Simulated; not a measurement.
Nudged elastic band, with input and output: CH₅F₃Ge

System: CH₅F₃Ge.
Method: RKS B3LYP/def2-SVP.

It belongs to a series of runs on one base structure; here: band between the two ends. Figures and captions count atoms from 1; the log counts them from 0 in places.

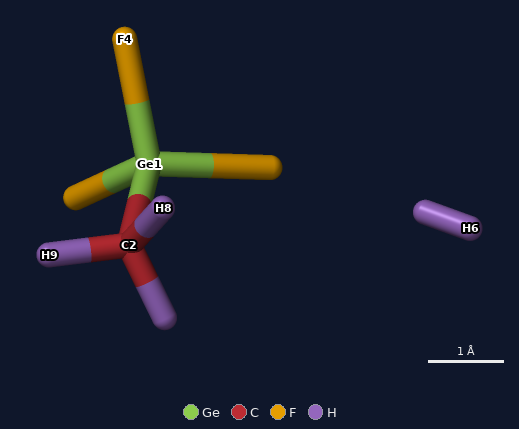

*The input geometry (stick view, seen at a tilt; atoms are numbered from 1 in the order of the input). Sticks mark near contacts.*

Results in brief:

```tsv
quantity	value
outcome	converged
highest image above the start	3.338 eV
highest image above the end	3.612 eV
hardware	2 threads of Intel Xeon (Sapphire Rapids), 16 GiB of memory available, shared host
wall time	6.3 min (CPU time 12 min)
peak memory	0.31 GiB
```

Whether the highest image is a saddle point, and of what order, was not checked.

The input:
```yaml
crystal:
  periodic: [false, false, false]
  atoms:
    - { symbol: Ge, position_ang: [-1.112665, 0.151208, -0.045838] }
    - { symbol: C, position_ang: [0.108839, -0.876733, -1.121821] }
    - { symbol: F, position_ang: [-2.176769, 1.144359, -0.973167] }
    - { symbol: F, position_ang: [-2.136886, -0.817138, 0.949988] }
    - { symbol: F, position_ang: [-0.316614, 1.235686, 1.042903] }
    - { symbol: H, position_ang: [2.672535, 1.146987, 2.168865] }
    - { symbol: H, position_ang: [1.947704, 1.222963, 1.948867] }
    - { symbol: H, position_ang: [0.563333, -1.662088, -0.502027] }
    - { symbol: H, position_ang: [-0.441536, -1.333374, -1.956158] }
    - { symbol: H, position_ang: [0.892161, -0.21197, -1.51171] }
basis:
  gaussian: { orbitals: def2-SVP }
hamiltonian:
  xc: b3lyp
neb:
  order_check: false
  images: 7
  f_tol: 0.05
  max_iterations: 60
  spring: 0.5
  final_atoms:
    - { symbol: Ge, position_ang: [-0.91876986, 1.28368777, 0.93586146] }
    - { symbol: C, position_ang: [1.00336979, -1.25042765, -0.94806235] }
    - { symbol: F, position_ang: [-1.71120733, 0.96811384, -0.56074061] }
    - { symbol: F, position_ang: [-0.92022217, -0.19443128, 1.82178405] }
    - { symbol: F, position_ang: [-1.94465351, 2.36202648, 1.80055402] }
    - { symbol: H, position_ang: [0.72525068, -1.43287943, 0.10062111] }
    - { symbol: H, position_ang: [0.47914464, 1.84920767, 0.74967935] }
    - { symbol: H, position_ang: [1.13857522, -2.21538434, -1.45683985] }
    - { symbol: H, position_ang: [0.20324351, -0.68703908, -1.45033506] }
    - { symbol: H, position_ang: [1.94537102, -0.68297399, -0.99262012] }
  initial_path:
    images:
      - { positions_ang: [[-1.112665, 0.151208, -0.045838], [0.108839, -0.876733, -1.121821], [-2.176769, 1.144359, -0.973167], [-2.136886, -0.817138, 0.949988], [-0.316614, 1.235686, 1.042903], [2.672535, 1.146987, 2.168865], [1.947704, 1.222963, 1.948867], [0.563333, -1.662088, -0.502027], [-0.441536, -1.333374, -1.956158], [0.892161, -0.21197, -1.51171]] }
      - { positions_ang: [[-1.05460357, 0.2471482, 0.0434113], [0.25123913, -0.82557092, -1.04544497], [-2.24152025, 1.06459923, -0.84073234], [-1.96569259, -0.69805136, 1.13513846], [-0.35702557, 1.47365147, 0.93309329], [2.25977788, 0.81039348, 1.74539387], [1.67214164, 0.99126611, 1.78529955], [0.6314533, -1.64701252, -0.44401098], [-0.24776279, -1.25005543, -1.92074484], [1.05209482, -0.16646828, -1.39150133]] }
      - { positions_ang: [[-0.99654213, 0.34308841, 0.1326606], [0.39363926, -0.77440885, -0.96906894], [-2.3062715, 0.98483947, -0.70829768], [-1.79449918, -0.57896471, 1.32028891], [-0.39743715, 1.71161695, 0.82328358], [1.84702076, 0.47379997, 1.32192274], [1.39657928, 0.75956922, 1.6217321], [0.69957359, -1.63193703, -0.38599497], [-0.05398959, -1.16673686, -1.88533167], [1.21202865, -0.12096656, -1.27129267]] }
      - { positions_ang: [[-0.9384807, 0.43902861, 0.22190989], [0.53603939, -0.72324677, -0.89269291], [-2.37102275, 0.9050797, -0.57586303], [-1.62330576, -0.45987807, 1.50543937], [-0.43784872, 1.94958242, 0.71347387], [1.43426364, 0.13720645, 0.89845161], [1.12101692, 0.52787233, 1.45816465], [0.76769389, -1.61686155, -0.32797895], [0.13978362, -1.0834183, -1.84991851], [1.37196247, -0.07546483, -1.151084]] }
      - { positions_ang: [[-0.88041927, 0.53496882, 0.31115919], [0.67843952, -0.67208469, -0.81631688], [-2.435774, 0.82531993, -0.44342837], [-1.45211235, -0.34079142, 1.69058982], [-0.47826029, 2.1875479, 0.60366416], [1.02150652, -0.19938706, 0.47498048], [0.84545456, 0.29617544, 1.29459721], [0.83581419, -1.60178607, -0.26996293], [0.33355683, -1.00009973, -1.81450535], [1.5318963, -0.02996311, -1.03087534]] }
      - { positions_ang: [[-0.89000692, 0.72214856, 0.46733476], [0.75967208, -0.81667043, -0.84925324], [-2.25463233, 0.86101841, -0.47275643], [-1.31913981, -0.30420139, 1.72338838], [-0.8448586, 2.23116754, 0.90288663], [0.94744256, -0.50776015, 0.38139064], [0.75387708, 0.6844335, 1.15836774], [0.91150445, -1.75518564, -0.56668216], [0.3009785, -0.92183457, -1.72346278], [1.63526498, -0.19321583, -1.02131153]] }
      - { positions_ang: [[-0.89959456, 0.9093283, 0.62351033], [0.84090465, -0.96125617, -0.88218961], [-2.07349066, 0.89671689, -0.50208449], [-1.18616726, -0.26761135, 1.75618694], [-1.2114569, 2.27478719, 1.20210909], [0.8733786, -0.81613324, 0.2878008], [0.6622996, 1.07269156, 1.02213828], [0.98719471, -1.90858521, -0.86340139], [0.26840017, -0.8435694, -1.6324202], [1.73863366, -0.35646855, -1.01174773]] }
      - { positions_ang: [[-0.90918221, 1.09650803, 0.77968589], [0.92213722, -1.10584191, -0.91512598], [-1.892349, 0.93241536, -0.53141255], [-1.05319471, -0.23102131, 1.78898549], [-1.5780552, 2.31840683, 1.50133156], [0.79931464, -1.12450633, 0.19421096], [0.57072212, 1.46094962, 0.88590881], [1.06288497, -2.06198477, -1.16012062], [0.23582184, -0.76530424, -1.54137763], [1.84200234, -0.51972127, -1.00218392]] }
      - { positions_ang: [[-0.91876986, 1.28368777, 0.93586146], [1.00336979, -1.25042765, -0.94806235], [-1.71120733, 0.96811384, -0.56074061], [-0.92022217, -0.19443128, 1.82178405], [-1.94465351, 2.36202648, 1.80055402], [0.72525068, -1.43287943, 0.10062111], [0.47914464, 1.84920767, 0.74967935], [1.13857522, -2.21538434, -1.45683985], [0.20324351, -0.68703908, -1.45033506], [1.94537102, -0.68297399, -0.99262012]] }
```

Run as:
```bash
dft run input.yaml --threads 2 --pin off --max-ram 3072MiB --backend cpu --events-out ev --progress --plain --runs-dir out
```

Log:
```
Engine: dft, x86_64-unknown-linux-gnu
Functional definition: B3LYP
  parameter a0 = 0.2
  parameter ax = 0.72
  parameter ac = 0.81
  exchange = (1 - a0 - ax)*slater_x + ax*b88_x + a0*exact_x
  correlation = (1 - ac)*vwn_rpa_c + ac*lyp_c
1185 factors; integrals over basis functions are off by at most 2.8e-4 eV
mean field evaluation 1: about -65768.6615 eV, gradient 6.8e1 eV
mean field evaluation 2: about -65760.5581 eV, gradient 1.0e2 eV
mean field evaluation 4: about -65776.9621 eV, gradient 2.9e0 eV
mean field evaluation 8: about -65776.9934 eV, gradient 2.3e-2 eV
mean field -65776.99340328 eV, -2417.2599223231 hartree, gradient 5.0e-5 eV, S^2 0.000000; 0 other end points of the search recorded, 0 dependent functions left out
the calculation of the forces begins
reference -65776.99365773 eV, -2417.2599316740 hartree; 35, 35 occupied and 78, 78 virtual orbitals, 1185 factors
1183 factors; integrals over basis functions are off by at most 1.2e-3 eV
mean field evaluation 16: about -65757.6370 eV, gradient 1.1e2 eV
mean field -65777.26760630 eV, -2417.2699990983 hartree, gradient 4.1e-5 eV, S^2 0.000000; 0 other end points of the search recorded, 0 dependent functions left out
[... from here on the field's lines of each further geometry are left out, up to the last ...]
NEB iter   1: max|band force component| = 1.116e1 eV/Å  barrier→ = 5.9292 eV  barrier← = 6.2034 eV  Δτ_max = 0.2000 Å  (232 SCF iters)
NEB iter   2: max|band force component| = 3.992e0 eV/Å  barrier→ = 3.5563 eV  barrier← = 3.8305 eV  Δτ_max = 0.2000 Å  (211 SCF iters)
NEB iter   3: max|band force component| = 1.550e0 eV/Å  barrier→ = 2.7845 eV  barrier← = 3.0587 eV  Δτ_max = 0.1899 Å  (199 SCF iters)
NEB iter   4: max|band force component| = 6.775e-1 eV/Å  barrier→ = 2.1975 eV  barrier← = 2.4717 eV  Δτ_max = 0.1925 Å  (202 SCF iters)
NEB iter   5: max|band force component| = 2.557e0 eV/Å  barrier→ = 2.0953 eV  barrier← = 2.3695 eV  CI = image 4  Δτ_max = 0.1993 Å  (196 SCF iters)
NEB iter   6: max|band force component| = 1.658e0 eV/Å  barrier→ = 1.9162 eV  barrier← = 2.1904 eV  CI = image 4  Δτ_max = 0.2000 Å  (193 SCF iters)
NEB iter   7: max|band force component| = 3.293e0 eV/Å  barrier→ = 2.7028 eV  barrier← = 2.9770 eV  CI = image 4  Δτ_max = 0.1989 Å  (195 SCF iters)
NEB iter   8: max|band force component| = 2.900e0 eV/Å  barrier→ = 3.4254 eV  barrier← = 3.6996 eV  CI = image 4  Δτ_max = 0.1973 Å  (199 SCF iters)
NEB iter   9: max|band force component| = 2.062e0 eV/Å  barrier→ = 3.7604 eV  barrier← = 4.0346 eV  CI = image 4  Δτ_max = 0.1946 Å  (200 SCF iters)
NEB iter  10: max|band force component| = 1.253e0 eV/Å  barrier→ = 3.4942 eV  barrier← = 3.7684 eV  CI = image 4  Δτ_max = 0.1877 Å  (193 SCF iters)
NEB iter  11: max|band force component| = 3.036e-1 eV/Å  barrier→ = 3.4282 eV  barrier← = 3.7024 eV  CI = image 4  Δτ_max = 0.1011 Å  (190 SCF iters)
NEB iter  12: max|band force component| = 3.153e-1 eV/Å  barrier→ = 3.4055 eV  barrier← = 3.6797 eV  CI = image 4  Δτ_max = 0.0506 Å  (198 SCF iters)
NEB iter  13: max|band force component| = 3.297e-1 eV/Å  barrier→ = 3.3964 eV  barrier← = 3.6706 eV  CI = image 4  Δτ_max = 0.0507 Å  (197 SCF iters)
NEB iter  14: max|band force component| = 4.789e-1 eV/Å  barrier→ = 3.3882 eV  barrier← = 3.6624 eV  CI = image 4  Δτ_max = 0.0252 Å  (197 SCF iters)
NEB iter  15: max|band force component| = 3.213e-1 eV/Å  barrier→ = 3.3841 eV  barrier← = 3.6583 eV  CI = image 4  Δτ_max = 0.0505 Å  (196 SCF iters)
NEB iter  16: max|band force component| = 2.833e-1 eV/Å  barrier→ = 3.3755 eV  barrier← = 3.6497 eV  CI = image 4  Δτ_max = 0.1013 Å  (198 SCF iters)
NEB iter  17: max|band force component| = 2.063e-1 eV/Å  barrier→ = 3.3598 eV  barrier← = 3.6340 eV  CI = image 4  Δτ_max = 0.2000 Å  (192 SCF iters)
NEB iter  18: max|band force component| = 1.245e-1 eV/Å  barrier→ = 3.3411 eV  barrier← = 3.6153 eV  CI = image 4  Δτ_max = 0.1486 Å  (193 SCF iters)
NEB iter  19: max|band force component| = 1.266e-1 eV/Å  barrier→ = 3.3385 eV  barrier← = 3.6127 eV  CI = image 4  Δτ_max = 0.0747 Å  (188 SCF iters)
NEB iter  20: max|band force component| = 7.783e-2 eV/Å  barrier→ = 3.3379 eV  barrier← = 3.6121 eV  CI = image 4  Δτ_max = 0.0752 Å  (191 SCF iters)
NEB iter  21: max|band force component| = 5.560e-2 eV/Å  barrier→ = 3.3381 eV  barrier← = 3.6123 eV  CI = image 4  Δτ_max = 0.0748 Å  (191 SCF iters)
the calculation of the forces begins
reference -65777.25189023 eV, -2417.2694215431 hartree; 35, 35 occupied and 78, 78 virtual orbitals, 1183 factors
1187 factors; integrals over basis functions are off by at most 1.3e-3 eV
mean field -65773.65565282 eV, -2417.1372622562 hartree, gradient 2.6e-5 eV, S^2 0.000000; 1 other end points of the search recorded, 0 dependent functions left out
the calculation of the forces begins
reference -65773.65588113 eV, -2417.1372706461 hartree; 35, 35 occupied and 78, 78 virtual orbitals, 1187 factors
NEB iter  22: max|band force component| = 2.686e-2 eV/Å  barrier→ = 3.3378 eV  barrier← = 3.6120 eV  CI = image 4  Δτ_max = 0.0000 Å  (363 SCF iters)
```

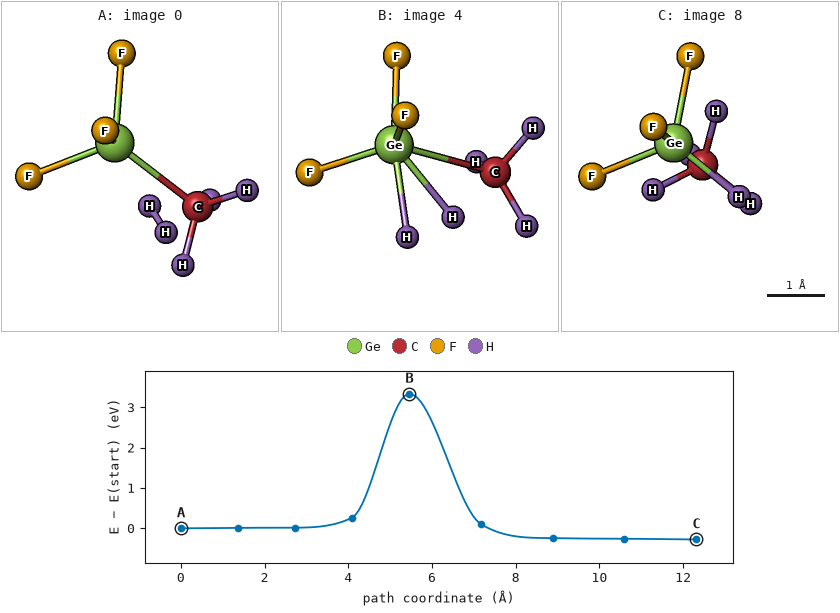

*Images of the last band (counted from 0; ball-and-stick, seen at a tilt) above the energy along the path; the line is a cubic interpolation that uses the forces.*

The highest image is number 4, 3.338 eV above the start and 3.612 eV above the end (the climbing image); the end lies 0.274 eV below the start. The path is 12.32 Å long. The band converged in 22 iterations.

```
Total energy: -65773.65588113 eV, -2417.1372706461 hartree
Atom 0 at    -0.679696     0.463630     0.544243 Å, force    -0.003288    -0.006043    -0.005069 eV/Å
Atom 1 at     0.626919    -0.616592    -0.812234 Å, force     0.002311     0.001030     0.008002 eV/Å
Atom 2 at    -2.013360     0.076068    -0.513098 Å, force     0.004913     0.001071     0.000838 eV/Å
Atom 3 at    -1.263393    -0.394711     1.928500 Å, force     0.001232     0.005261    -0.002142 eV/Å
Atom 4 at    -0.761804     2.181213     0.353916 Å, force    -0.001787    -0.001665     0.003353 eV/Å
Atom 5 at     0.941571     0.058363     0.396660 Å, force    -0.000350    -0.001841    -0.001251 eV/Å
Atom 6 at     0.846312     0.674753     1.376974 Å, force     0.002765     0.000272     0.000915 eV/Å
Atom 7 at     0.139712    -1.601938    -0.813508 Å, force    -0.002991    -0.000237    -0.001721 eV/Å
Atom 8 at     0.442903    -0.066221    -1.745720 Å, force    -0.002155    -0.000722    -0.003629 eV/Å
Atom 9 at     1.720938    -0.774666    -0.715831 Å, force    -0.000650     0.002875     0.000703 eV/Å
Dipole moment:     0.744470    -0.325292    -0.296339 e Å
this run last wrote the band of iteration 22 to [file]
```

The last band as extended XYZ (Å, eV, eV/Å):
```
10
Properties=species:S:1:pos:R:3:forces:R:3 image=0 energy=-65776.99340
Ge   -1.1127    0.1512   -0.0458   -0.0139   0.0091   0.0122
C     0.1088   -0.8767   -1.1218    0.0000   0.0006   0.0042
F    -2.1768    1.1444   -0.9732    0.0044  -0.0011  -0.0045
F    -2.1369   -0.8171    0.9500    0.0016  -0.0047  -0.0047
F    -0.3166    1.2357    1.0429    0.0055  -0.0033  -0.0021
H     2.6725    1.1470    2.1689    0.0001  -0.0001  -0.0007
H     1.9477    1.2230    1.9489    0.0000   0.0000   0.0003
H     0.5633   -1.6621   -0.5020    0.0026   0.0018   0.0005
H    -0.4415   -1.3334   -1.9562    0.0009  -0.0006  -0.0004
H     0.8922   -0.2120   -1.5117   -0.0012  -0.0016  -0.0048
10
Properties=species:S:1:pos:R:3:forces:R:3 image=1 energy=-65776.98130
Ge   -1.0539    0.2325   -0.0119    0.0003  -0.0042  -0.0052
C     0.2055   -0.7738   -1.0709   -0.0149   0.0113   0.0116
F    -2.4353    0.7558   -0.9055    0.0035   0.0029  -0.0015
F    -1.6851   -0.6446    1.3338   -0.0026  -0.0017  -0.0025
F    -0.3765    1.6766    0.6601    0.0014  -0.0036   0.0033
H     2.2947    0.5881    2.0145    0.0073   0.0078   0.0014
H     1.7319    1.0439    1.7805   -0.0015  -0.0031   0.0022
H     0.4686   -1.6963   -0.5355    0.0034  -0.0014  -0.0020
H    -0.2553   -1.0187   -2.0376    0.0019  -0.0045  -0.0018
H     1.1055   -0.1635   -1.2277    0.0013  -0.0034  -0.0054
10
Properties=species:S:1:pos:R:3:forces:R:3 image=2 energy=-65776.97821
Ge   -1.0111    0.2339    0.0316   -0.0084  -0.0071  -0.0063
C     0.2356   -0.7593   -1.0495   -0.0083   0.0101   0.0079
F    -2.5346    0.4851   -0.7413    0.0061   0.0007   0.0021
F    -1.3834   -0.5250    1.5361   -0.0028  -0.0017  -0.0046
F    -0.4449    1.8164    0.4415    0.0034  -0.0011   0.0040
H     2.0791    0.4975    1.8817    0.0111   0.0086   0.0107
H     1.6533    1.0841    1.6512    0.0027   0.0047  -0.0006
H     0.0025   -1.8306   -0.9769   -0.0050  -0.0022  -0.0137
H     0.1497   -0.4274   -2.0936    0.0017  -0.0095   0.0010
H     1.2538   -0.5746   -0.6809   -0.0003  -0.0023  -0.0006
10
Properties=species:S:1:pos:R:3:forces:R:3 image=3 energy=-65776.72807
Ge   -0.8494    0.3126    0.1729   -0.0633  -0.0847  -0.1618
C     0.3934   -0.6797   -0.9351   -0.1083   0.0036  -0.0306
F    -2.3879    0.2059   -0.6008   -0.1552   0.0189  -0.0359
F    -1.1451   -0.2837    1.7682    0.0568   0.0168  -0.0715
F    -0.5825    2.0130    0.3374    0.0295  -0.0905  -0.0026
H     1.5192    0.3016    1.1092    0.2375   0.1188   0.2935
H     1.2458    0.7550    1.6509    0.1518   0.0441   0.1143
H     0.0048   -1.7048   -1.0056   -0.0225  -0.0419  -0.0838
H     0.3748   -0.2108   -1.9283   -0.0242  -0.0464  -0.0796
H     1.4271   -0.7092   -0.5689   -0.1020   0.0615   0.0581
10
Properties=species:S:1:pos:R:3:forces:R:3 image=4 energy=-65773.65565
Ge   -0.6797    0.4636    0.5442   -0.0033  -0.0060  -0.0051
C     0.6269   -0.6166   -0.8122    0.0023   0.0010   0.0080
F    -2.0134    0.0761   -0.5131    0.0049   0.0011   0.0008
F    -1.2634   -0.3947    1.9285    0.0012   0.0053  -0.0021
F    -0.7618    2.1812    0.3539   -0.0018  -0.0017   0.0034
H     0.9416    0.0584    0.3967   -0.0003  -0.0018  -0.0013
H     0.8463    0.6748    1.3770    0.0028   0.0003   0.0009
H     0.1397   -1.6019   -0.8135   -0.0030  -0.0002  -0.0017
H     0.4429   -0.0662   -1.7457   -0.0022  -0.0007  -0.0036
H     1.7209   -0.7747   -0.7158   -0.0006   0.0029   0.0007
10
Properties=species:S:1:pos:R:3:forces:R:3 image=5 energy=-65776.88876
Ge   -0.9356    0.7429    1.0158   -0.0824   0.1263   0.2050
C     1.0250   -0.7646   -1.0287    0.1882  -0.0775  -0.0882
F    -1.6388    0.0127   -0.3778    0.1673  -0.0042   0.0387
F    -1.7525   -0.0621    2.2984   -0.2322   0.1668   0.1558
F    -1.3641    2.3970    0.8148   -0.2401   0.1177   0.1850
H     1.1579   -0.2213   -0.0881    0.0838  -0.1240  -0.1993
H     0.5444    0.7125    1.3535   -0.1490   0.0063  -0.0185
H     0.3533   -1.6198   -0.8734    0.0735  -0.0180  -0.0194
H     0.5889   -0.0992   -1.7863    0.0700  -0.0232  -0.0097
H     2.0217   -1.0982   -1.3283    0.1209  -0.1701  -0.2494
10
Properties=species:S:1:pos:R:3:forces:R:3 image=6 energy=-65777.23701
Ge   -1.1911    1.0044    1.2158   -0.0042   0.0055   0.0067
C     1.2777   -1.0140   -1.2005    0.0046  -0.0068  -0.0056
F    -1.6597    0.4610   -0.3506   -0.0015   0.0073  -0.0027
F    -2.1690    0.1413    2.3375   -0.0059   0.0020  -0.0009
F    -1.6681    2.6546    1.3096   -0.0053   0.0031   0.0070
H     1.7898   -0.5410   -0.3493    0.0095  -0.0029  -0.0042
H     0.2922    0.8192    1.4849   -0.0036   0.0022   0.0011
H     0.9081   -2.0047   -0.8993    0.0096  -0.0066   0.0022
H     0.4294   -0.3937   -1.5192   -0.0021  -0.0034   0.0063
H     1.9907   -1.1273   -2.0289   -0.0011  -0.0004  -0.0100
10
Properties=species:S:1:pos:R:3:forces:R:3 image=7 energy=-65777.25164
Ge   -1.1247    1.2865    1.1325   -0.0007   0.0001   0.0008
C     1.2129   -1.2753   -1.1227    0.0007   0.0004  -0.0008
F    -1.6075    0.8126   -0.4532    0.0000   0.0002   0.0003
F    -1.7352    0.0880    2.2044    0.0002   0.0006   0.0001
F    -1.9823    2.7367    1.4804   -0.0004  -0.0002  -0.0007
H     1.5113   -1.3924   -0.0702    0.0001  -0.0009  -0.0003
H     0.3792    1.4654    1.2533    0.0000   0.0009   0.0005
H     1.0508   -2.2695   -1.5624   -0.0004   0.0002  -0.0012
H     0.2832   -0.6931   -1.1888   -0.0002  -0.0011   0.0009
H     2.0124   -0.7591   -1.6734    0.0006  -0.0003   0.0004
10
Properties=species:S:1:pos:R:3:forces:R:3 image=8 energy=-65777.26761
Ge   -0.9188    1.2837    0.9359   -0.0141  -0.0112   0.0167
C     1.0034   -1.2504   -0.9481    0.0019   0.0106   0.0114
F    -1.7112    0.9681   -0.5607    0.0056   0.0019   0.0094
F    -0.9202   -0.1944    1.8218   -0.0027   0.0271  -0.0147
F    -1.9447    2.3620    1.8006    0.0158  -0.0165  -0.0103
H     0.7253   -1.4329    0.1006    0.0051   0.0064  -0.0231
H     0.4791    1.8492    0.7497   -0.0058   0.0007  -0.0002
H     1.1386   -2.2154   -1.4568    0.0010   0.0041  -0.0006
H     0.2032   -0.6870   -1.4503    0.0123  -0.0100   0.0099
H     1.9454   -0.6830   -0.9926   -0.0191  -0.0131   0.0016
```
